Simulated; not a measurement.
# Bands of honeycomb SiC monolayer along high-symmetry lines

Honeycomb SiC monolayer, with a = 3.091 Å in the plane. The plot shows bands computed with PBE (a plane-wave cutoff of 420 eV and 18 × 18 × 1 k-points). Zero is the top of the valence band.

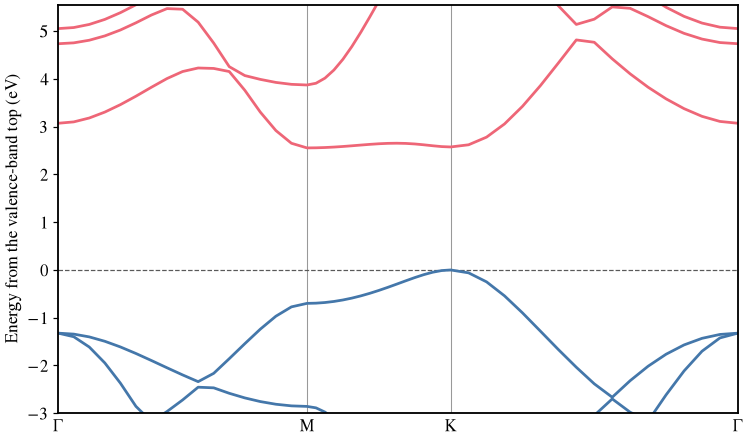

## Questions

1. Where on the path is the highest filled state?
2. Where is the bottom of the conduction band?
3. Is the gap on this path direct, and how large is it?

## Answers

1. At K.
2. At M.
3. Indirect, 2.55 eV; the smallest vertical gap is 2.57 eV.

PBE as a rule gives too small a gap, so the measured one is probably larger.

Cost of the run (SCF, bands and DOS, PBE-D3(BJ), SiC, 2 atoms, k-mesh 18×18×1, cutoff 420 eV): 5.2 s of wall time on 2 threads of Arm Neoverse V1, shared host.
